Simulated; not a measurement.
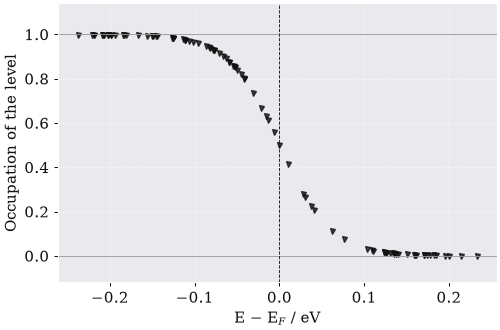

Occupations of the one-electron levels of the k mesh against their energy, from a run on As₂PdPt₂, space group I4/mmm, 5 atoms in the cell, K2NiO2-139 type type, with the program.

**Which smearing scheme was used (Fermi-Dirac, Gaussian, Methfessel-Paxton or cold), and about what width?**

Fermi-Dirac smearing with a width of 0.03 eV. The occupations stay between 0 and 1 and have long exponential tails; the slope at the Fermi level is 1/(4 × width).

Timing: the r2SCAN+rVV10 single point behind this (5 atoms in its input) took 40 s (wall time) on 2 threads of Intel Xeon 6975P-C (Granite Rapids), with a peak memory of 1.2 GiB. The host was shared, and the program was a development build.
